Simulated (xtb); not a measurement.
**C4H6O (SMILES C1=COCC1) at GFN1-xTB (imaginary cutoff -50 1/cm)**

Wanted: an optimisation with harmonic vibrations of C4H6O. 

The results are computed with xtb 6.7.1.

2 further runs of the same task are left out: 1 that didn't finish, 1 set aside as unsound or not needed.

## Step 1: The structure to begin with

C4H6O: 11 atoms, total charge 0, spin state singlet. As SMILES, `C1=COCC1`. The shape is that of a GFN2-xTB optimisation. The run starts from this shape.

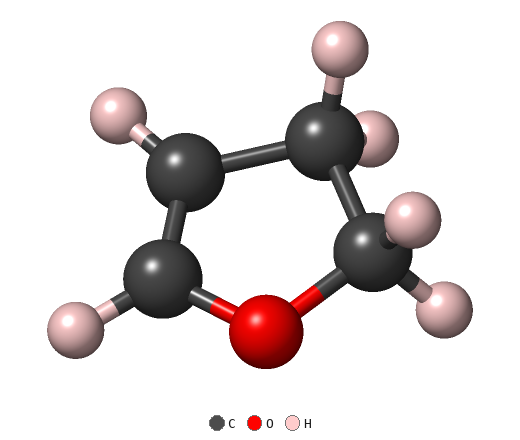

The structure, seen from a chosen angle (carbon dark grey, oxygen red, hydrogen pink).

## Step 2: An optimisation with harmonic vibrations at GFN1-xTB (imaginary cutoff -50 1/cm)

Input file .CHRG:

```
0
```

Input file .UHF:

```
0
```

Input file xcontrol:

```
$thermo
   imagthr=-50
$opt
   hessian=old
   exact rf
$end
```

Input file struc.tmol:

```
$coord
      0.813357021300      1.854671705014     -0.942085164910  c
      1.963312059919      1.364079905800      1.225789748000  c
      1.137577332502     -0.744589887625      2.438691563830  o
     -0.812072007535     -1.844221519545      0.924775273608  c
     -1.141999291634     -0.153313480491     -1.423303922546  c
      1.163901217418      3.404814045044     -2.193953133429  h
      3.447143910236      2.368771697218      2.180025851891  h
     -0.228883628215     -3.767490282883      0.436413351221  h
     -2.527508691687     -1.948742271498      2.072840586102  h
     -0.772784601404     -1.177960779785     -3.175835930524  h
     -3.042043320900      0.643943074227     -1.543320428721  h
$end
```

Run with:

```
$ xtb struc.tmol --molden --ohess vtight --input xcontrol --gfn 1 > xtb.out 2> xtb.err
```

What it wrote:

```text
* xtb version 6.7.1
[...]
          :  # basis functions                  32          :
[...]
          :  # electrons                        28          :
[...]
          :  Hamiltonian                  GFN1-xTB          :
[...]
          :  net charge                          0          :
          :  unpaired electrons                  0          :
[...]
   *** convergence criteria satisfied after 9 iterations ***
[...]
   *** GEOMETRY OPTIMIZATION CONVERGED AFTER 6 ITERATIONS ***
[...]
   *** convergence criteria satisfied after 3 iterations ***
[...]
         ::                     SUMMARY                     ::
         :::::::::::::::::::::::::::::::::::::::::::::::::::::
         :: total energy             -16.371979432186 Eh    ::
         :: gradient norm              0.000077199174 Eh/a0 ::
         :: HOMO-LUMO gap              4.889961107038 eV    ::
         ::.................................................::
         :: SCC energy               -16.560797747840 Eh    ::
         :: -> electrostatic           0.034191218736 Eh    ::
         :: repulsion energy           0.192089608882 Eh    ::
         :: dispersion energy         -0.003271293228 Eh    ::
         :: halogen bond corr.         0.000000000000 Eh    ::
         :: add. restraining           0.000000000000 Eh    ::
         :: total charge              -0.000000000000 e     ::
         :::::::::::::::::::::::::::::::::::::::::::::::::::::
[...]
        14        2.0000           -0.4020042             -10.9391 (HOMO)
        15                         -0.2223015              -6.0491 (LUMO)
[...]
 projected vibrational frequencies (cm⁻¹)
eigval :       -0.00    -0.00     0.00     0.00     0.00     0.00
eigval :      164.83   429.30   703.74   716.19   810.65   814.00
eigval :      840.87   962.23   982.46  1049.87  1052.34  1094.52
eigval :     1161.70  1174.78  1235.61  1255.95  1274.63  1357.35
eigval :     1465.00  1479.16  1685.93  2989.33  2997.30  3005.26
eigval :     3017.12  3148.60  3183.97
 reduced masses (amu)
   1: 10.64   2: 12.03   3: 11.47   4:  9.47   5: 12.43   6: 10.28   7:  7.60   8:  9.46
[...]
         ::                  THERMODYNAMIC                  ::
         :::::::::::::::::::::::::::::::::::::::::::::::::::::
         :: total free energy         -16.307860648717 Eh   ::
         ::.................................................::
         :: total energy              -16.371979432186 Eh   ::
         :: zero point energy           0.091246678455 Eh   ::
         :: G(RRHO) w/o ZPVE           -0.027127894986 Eh   ::
         :: G(RRHO) contrib.            0.064118783469 Eh   ::
         :::::::::::::::::::::::::::::::::::::::::::::::::::::
[...]
          | TOTAL ENERGY              -16.371979432186 Eh   |
          | TOTAL ENTHALPY            -16.275352789229 Eh   |
          | TOTAL FREE ENERGY         -16.307860648717 Eh   |
          | GRADIENT NORM               0.000077197797 Eh/α |
[...]
```

Standard error:

```text
normal termination of xtb
```

It also wrote vibspectrum:

```text
$vibrational spectrum
#  mode     symmetry     wave number   IR intensity    selection rules
#                         cm**(-1)      (km*mol⁻¹)        IR
     1                      -0.00         0.00000          -
     2                      -0.00         0.00000          -
     3                       0.00         0.00000          -
     4                       0.00         0.00000          -
     5                       0.00         0.00000          -
     6                       0.00         0.00000          -
     7        a            164.83         4.44437         YES
     8        a            429.30        35.04277         YES
     9        a            703.74         1.07083         YES
    10        a            716.19        15.80416         YES
    11        a            810.65         0.38880         YES
    12        a            814.00         3.07987         YES
    13        a            840.87         0.04472         YES
    14        a            962.23        55.19474         YES
    15        a            982.46        44.28513         YES
    16        a           1049.87         0.17520         YES
    17        a           1052.34        15.27901         YES
    18        a           1094.52         9.49914         YES
    19        a           1161.70       113.27591         YES
    20        a           1174.78         3.09161         YES
    21        a           1235.61         2.74124         YES
    22        a           1255.95        27.38164         YES
    23        a           1274.63        10.99878         YES
    24        a           1357.35        25.12387         YES
    25        a           1465.00         5.72175         YES
    26        a           1479.16         3.59184         YES
    27        a           1685.93        94.59075         YES
    28        a           2989.33        26.60722         YES
    29        a           2997.30         8.89159         YES
    30        a           3005.26        23.99014         YES
    31        a           3017.12        33.82474         YES
    32        a           3148.60         6.34921         YES
    33        a           3183.97         5.55135         YES
$end
```

It took 0.72 s on 1 thread of Intel Xeon Platinum 8259CL at 2.50GHz (Skylake/Cascade Lake), shared host.

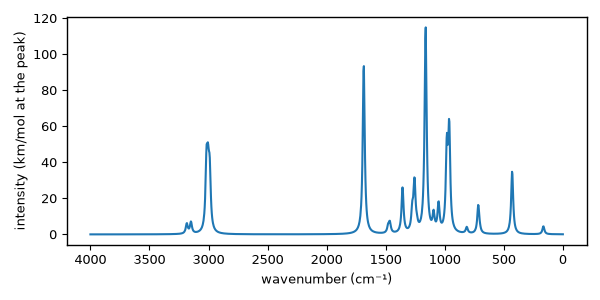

Harmonic infrared spectrum, unscaled, lines broadened by 10 cm⁻¹.

## Step 3: Results

At GFN1-xTB (imaginary cutoff -50 1/cm):

| quantity | value |
| --- | --- |
| total energy at the end | -16.37198 Eh |
| dipole moment | 1.53 D |
| HOMO energy | -10.94 eV |
| LUMO energy | -6.05 eV |
| HOMO–LUMO gap | 4.89 eV |
| dispersion energy | -8.59 kJ/mol |
| lowest harmonic wavenumber | 165 cm⁻¹ |
| highest harmonic wavenumber | 3184 cm⁻¹ |
| zero-point energy | 239.6 kJ/mol |

In words: At the final geometry: Bond lengths: C1–C2 1.327 Å, C2–O3 1.360 Å, O3–C4 1.432 Å, C1–C5 1.509 Å, C4–C5 1.543 Å, C1–H6 1.077 Å, C2–H7 1.081 Å, C4–H8 1.097 Å, C4–H9 1.097 Å, C5–H10 1.095 Å, C5–H11 1.095 Å. Some angles: C1–C2–O3 114.6°, C2–C1–C5 108.8°, C2–O3–C4 108.2°, O3–C4–C5 106.7°, C1–C5–C4 101.6°, C1–C2–H7 130.4°, O3–C2–H7 115.0°, C2–C1–H6 127.7°, C5–C1–H6 123.5°, O3–C4–H8 108.5°. All 27 modes are real, so the shape is a minimum at this level.
